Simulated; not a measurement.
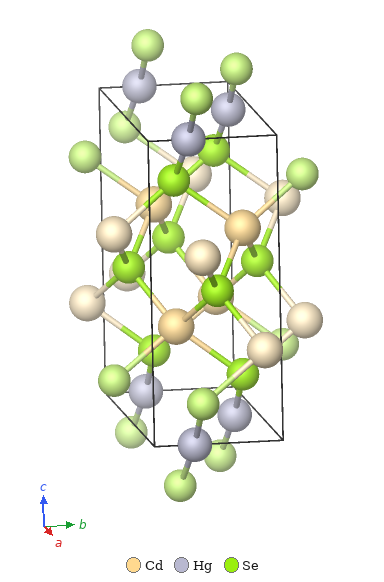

View slightly off an axis, drawn as a ball-and-stick model. Lines trace the edges of the conventional unit cell. Atoms outside the box are added where they are bonded to one inside, in fainter colours.

Cd2HgSe3, space group C2 (No. 5), a = 7.613 Å, b = 4.288 Å, c = 10.049 Å, α = 90.00°, β = 95.76°, γ = 90.00°. Its origin is a structure type filled with these elements by a generator (whether the compound takes this form wasn't checked). Earlier steps of the study, as a rule a relaxation of our own, may have changed the cell and positions, so they can lie some per cent off the listed ones. A calculation with the program used it as input.

This one geometry was computed with an electronic-structure code (DFT, plane waves, PAW) at three levels of theory: PBE with spin-orbit coupling, r2SCAN and PBE.

### Which level gives the highest pressure at this volume, and what does that say about its equilibrium volume?

Highest: PBE with spin-orbit coupling (-0.2 GPa) and PBE (0.0 GPa), which points to the largest equilibrium volume. Lowest, with the smallest volume: r2SCAN (-1.7 GPa). Levels within 0.5 GPa of each other can't be told apart.

### How does the band gap change with the level of theory?

PBE with spin-orbit coupling: a gap of 0.64 eV, indirect; PBE: a gap of 0.66 eV, indirect; r2SCAN: a gap of 0.97 eV, indirect.

### Collect the results in a table.

| level | cutoff (eV) | k-mesh of the run's cell | gap (eV) | pressure (GPa) |
| --- | --- | --- | --- | --- |
| PBE with spin-orbit coupling | 420 | 8×8×4 | 0.64 | -0.2 |
| r2SCAN | 500 | 8×8×4 | 0.97 | -1.7 |
| PBE | 420 | 8×8×4 | 0.66 | 0.0 |

Gaps are taken on the k-mesh, the band path or extra points of each run.

Wall-clock times with 6 atoms in the input: PBE single point, 58 s; r2SCAN single point, 88 s; PBE single point with spin-orbit coupling, 2.6 min. They ran on 4 threads of Intel Xeon 6975P-C (Granite Rapids). Launch command: `dft run input.yaml --threads 4 --pin off --max-ram 8192MiB --backend cpu --events-out ev --progress --plain --runs-dir out`. The times give a sense of scale, and aren't a controlled comparison. The hosts were shared, and the program was a development build.
